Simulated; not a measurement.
System: CH$_{3}$ClGeSi (SMILES Cl[SiH2][CH]=[Ge]).

Input

```
crystal:
  periodic: [false, false, false]
  atoms:
    - {symbol: C, position_ang: [-1.461100, -0.655329, -1.777244]}
    - {symbol: Cl, position_ang: [0.974369, -1.813121, -0.333103]}
    - {symbol: Ge, position_ang: [-1.079201, -2.410031, -2.222161]}
    - {symbol: Si, position_ang: [-0.265870, -0.025342, -0.557239]}
    - {symbol: H, position_ang: [0.688529, 1.056423, -0.970985]}
    - {symbol: H, position_ang: [-0.744819, 0.287763, 0.830151]}
    - {symbol: H, position_ang: [-2.299358, -0.071661, -2.195147]}
basis:
  gaussian: {orbitals: def2-TZVPD}
hamiltonian: {xc: {name: PBE0}}
output: {forces: true, orbitals: {seedname: orbitals}}
```

Command:

```sh
dft run input.yaml --threads 2 --pin off --max-ram 4350MiB --events-out events.jsonl --progress --plain --runs-dir runs
```

Geometry: BLYP-D3(BJ)/def2-SVP.

These are results of an electronic-structure code, isolated molecule in a Gaussian basis; Kohn-Sham density functional theory, functional PBE0, not measurements.

**What will maps of the electron density and electron localisation function show?**

C–Si (1.82 Å): ρ is about 1 e/Å³ halfway; the ELF peaks at about 0.95 between the atoms (a covalent bond).
C–Ge (1.85 Å): the density is about 0.99 e/Å³ at the midpoint; the ELF peaks at about 0.90 in the valence shell of C, 0.7 Å from its nucleus, and is about 0.55 at the midpoint.
Si–Cl (2.19 Å): ρ is about 0.71 e/Å³ halfway, with its minimum of 0.51 e/Å³ about 0.8 Å from Si; the ELF peaks at about 0.85 between the atoms (a shared but strongly polarised pair).
C–H (1.10 Å): ρ at the midpoint is about 1.9 e/Å³; the ELF climbs to about 1 towards the hydrogen, as it does in any bond to H (an ordinary covalent bond to hydrogen).

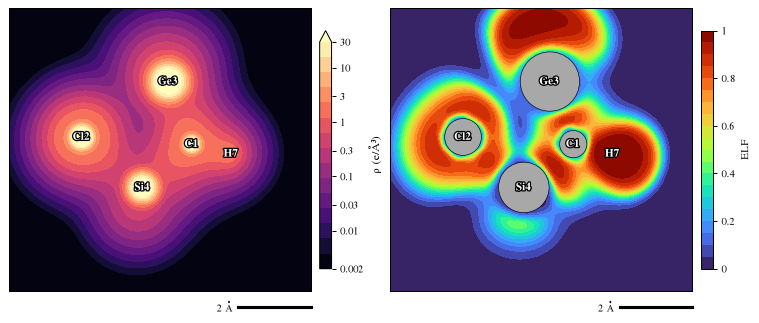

Computed electron density and electron localisation function on the plane of atoms C1, Si4 and Cl2, in this order. Grey discs cover the atomic cores in the ELF map. 

The run behind this (7 atoms in its input) took 8.7 s (wall time) on 2 threads of Arm Neoverse V1. The host was shared, so the time is rough. The program was a development build.
